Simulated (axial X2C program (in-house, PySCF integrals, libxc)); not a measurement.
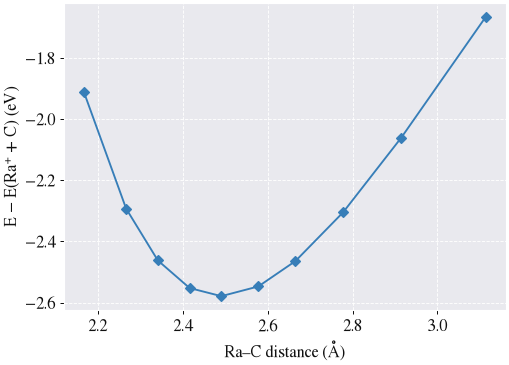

Fig. 1: Energy at 10 bond lengths, for one set of occupations held fixed; the line joins the points. A polynomial of degree 6 through 9 points gives rₑ = 2.490 Å, ωₑ = 463.4 cm⁻¹, ωₑxₑ = 1.8 cm⁻¹ and Bₑ = 0.2386 cm⁻¹. The minimum lies 2.58 eV below Ra⁺ + C, each computed as one determinant at the same level.

## Run report: RaC⁺, relativistic diatomic calculation

RaC⁺, single determinant with Ω = 3/2. Computed at this level: PBE0, two-component X2C with atomic mean-field Coulomb and Gaunt terms, Ra dyall-cv3z, C dyall-v3z (cores contracted) (axial X2C program (in-house, PySCF integrals, libxc)).

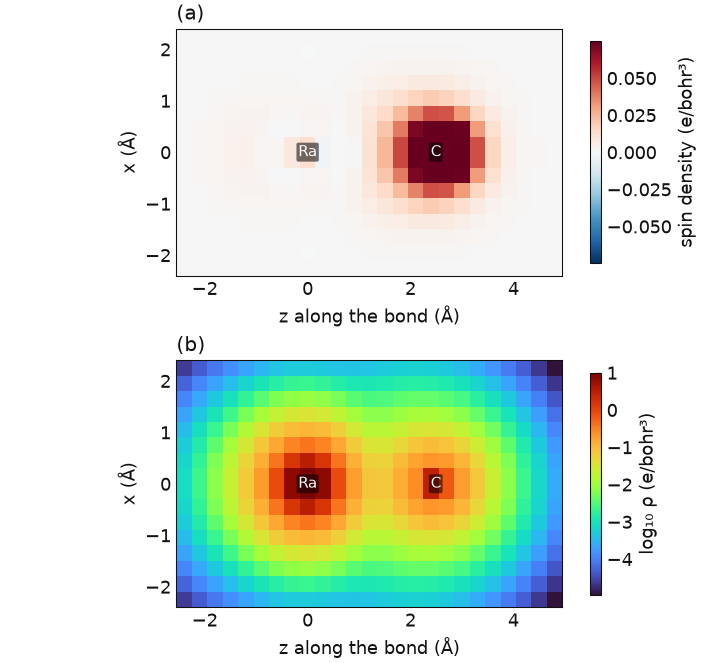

Fig. 2: (a) spin density; (b) electron density on a logarithmic scale, in a plane that holds the axis, at 2.49 Å, on points 0.3 Å apart (one half computed, the other mirrored); the structure near the nuclei is finer than these points.

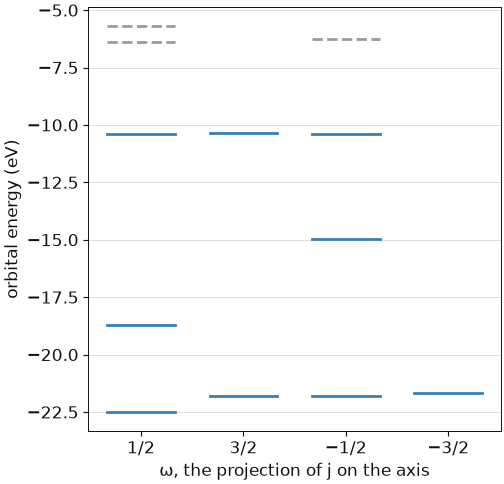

Fig. 3: Orbital energies near the frontier at 2.49 Å, filled (solid) and empty (dashed). The highest filled spinor (3/2; 80 % C p, 14 % Ra d) lies at −10.35 eV, the lowest empty one (1/2; 77 % Ra s, 13 % Ra d) at −6.39 eV.

These pictures come from the run below.

**Input file**
```
{"zs": [88, 6], "q": 1, "bas": ["dyall-cv3z", "dyall-v3z"], "levels": ["PBE0", "HF", "BHandHLYP"], "cc": true, "r0": 2.4, "thr": -2.0, "nmax": 90, "npts": 10, "nst": 2, "ntry": 6}
```

The line is the task of a batch: nuclear charges, charge, bases, the levels to run, a first guess of the distance and further settings. This report covers PBE0 with spin-orbit coupling. The log is that of the reference distance 2.491 Å, started from orbitals converged before.

The run was one of a batch that the task file lists, launched with:
```bash
python <driver script> task.json out
```

**Log**
```
two-component X2C + atomic mean field  PBE0
basis functions 221  fitting functions 1194  grid points 5084
iter        total energy     max residual
   1     -25037.060050400     3.60e-05
   2     -25037.060050400     1.63e-06
converged
one-electron -34240.02047972  Coulomb 9569.89580920  exact exchange -111.53724931  xc functional -341.54173526  nuclear repulsion 112.16602463  atomic mean-field constant -26.02241995
```

**The points of the curve**

```tsv
R (Å)	E (hartree)	dipole (D; origin at the first atom, positive when the second is positive)	highest filled (eV)	lowest empty (eV)
2.167	−25037.035497	−3.72	−10.67	−6.53
2.267	−25037.049530	−4.15	−10.62	−6.30
2.341	−25037.055760	−4.48	−10.56	−6.31
2.416	−25037.059076	−4.80	−10.49	−6.35
2.491	−25037.060050	−5.12	−10.35	−6.39
2.578	−25037.058881	−5.48	−10.10	−6.45
2.665	−25037.055836	−5.82	−9.88	−6.50
2.777	−25037.049988	−6.22	−9.63	−6.58
2.914	−25037.041014	−6.64	−9.37	−6.67
3.114	−25037.026471	−7.05	−9.09	−6.80
```

**Results in brief**

```tsv
quantity	value
outcome	converged
bond length rₑ	2.490 Å
ωₑ	463.4 cm⁻¹
energy at the minimum	−25037.06005 hartree
depth below the fragments	2.58 eV
hardware	1 thread of Arm Neoverse V2, 24 GiB of memory available, shared host
wall time	12 s
peak memory	0.9 GiB
```
